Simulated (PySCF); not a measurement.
**C$_{5}$H$_{15}$FSi$_{2}$ (SMILES CC(C)C[SiH2][SiH2]CF): density, localisation and related maps**

Input

```
{"job": {"kind": "nmr", "xc": "PBE0", "basis": "pcSseg-1"}, "charge": 0, "multiplicity": 1}
C     -1.776084     0.042402     2.055207
C     -1.118969    -0.124206     0.685628
C     -2.136159    -0.653955    -0.320060
C     -0.517701     1.205383     0.226602
Si     0.440673     1.137335    -1.420271
Si     1.854628    -0.698586    -1.498835
C      3.122951    -0.573512    -0.056942
F      2.464076    -0.337609     1.137173
H     -2.179799    -0.905252     2.405704
H     -2.590345     0.763413     2.000828
H     -1.051557     0.395612     2.785496
H     -0.309317    -0.856814     0.784835
H     -1.666668    -0.859443    -1.280088
H     -2.928420     0.076700    -0.473859
H     -2.587078    -1.575100     0.044103
H      0.167024     1.552803     1.003714
H     -1.314187     1.950659     0.162569
H      1.176728     2.408225    -1.543831
H     -0.499692     1.123696    -2.553123
H      2.706370    -0.802292    -2.692126
H      1.214862    -2.013368    -1.346594
H      3.703254    -1.486788     0.090844
H      3.820656     0.257682    -0.186894
```

Launched as:

```sh
OMP_NUM_THREADS=1 python probes_run.py task.json out
```

Geometry: GFN2-xTB.

The calculation used PySCF 2.14.0, PBE0/pcSseg-1, SCF density, gas phase, non-relativistic.

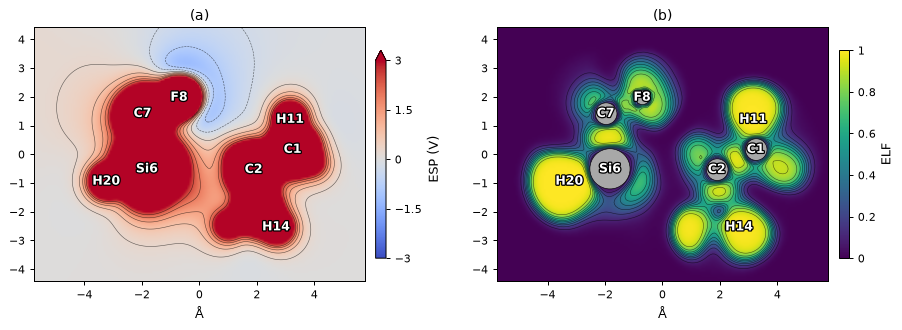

Figure 1. (a) molecular electrostatic potential; (b) electron localisation function on the plane of atoms Si6, C7 and F8. Grey discs cover the atomic cores in the ELF map.

Interpret the plot.

Answer. The section cuts through C, Si, F and H sites. C–F (1.38 Å): the ELF peaks at about 0.85 between the atoms: a polar covalent bond. C–C (1.53 Å): the ELF peaks at about 0.95 between the atoms, as expected for a covalent bond. C–Si (1.92 Å): the ELF peaks at about 1 between the atoms, as expected for localised, covalent bonding. C–H (1.09 Å): the ELF climbs to about 1 towards the hydrogen, as it does in any bond to H; an ordinary covalent bond to hydrogen. Si–H (1.47 Å): the ELF climbs to about 1 towards the hydrogen. The ELF also peaks beside F8, away from the bonds: lone-pair regions. In this plane, outside the dense part of the molecule, the potential is most negative (−1.2 V) near F8.

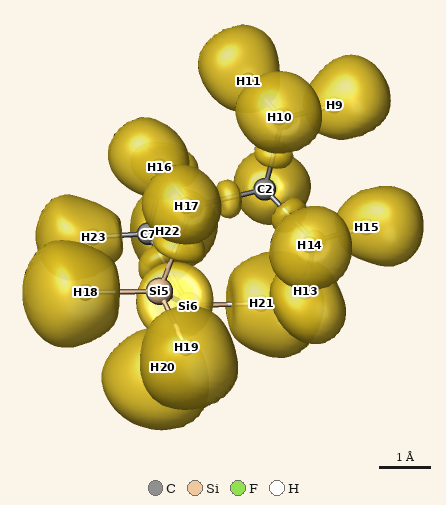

Figure 2. Isosurface of the ELF at 0.85 (yellow), seen at an oblique angle. Only the valence region is drawn (cores and ρ < 0.01 e/Å³ removed).

Where are the electrons localised?

Answer. The surface consists of three regions between bonded C–C atoms (shared pairs), two regions between bonded C–Si atoms (shared pairs), one region between bonded Si–Si atoms (shared pairs), 15 regions around hydrogen nuclei and one region wrapped around F (its lone pairs, merged into a ring or cap).

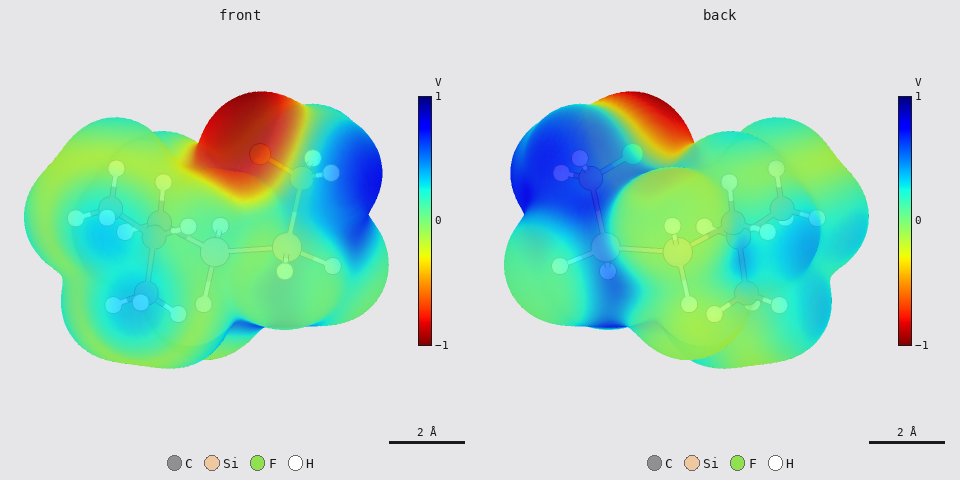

Figure 3. The molecular electrostatic potential painted on the density surface at 0.001 e/bohr³, seen from the front and from behind; red is negative and blue positive.

Describe the electrostatic potential map.

Answer. The most negative region (about −1.0 V) lies over F8, the most positive (about +0.7 V) over Si6, C7, H22 and H23.

What dipole moment does the calculation give?

Answer. Its dipole moment is 0.71 D.

The PBE0/pcSseg-1 NMR shielding run behind this (23 atoms in its input) needed 57 s of wall time on one thread of Arm Neoverse V1, with a peak memory of 1 GiB. The host was shared with other jobs.
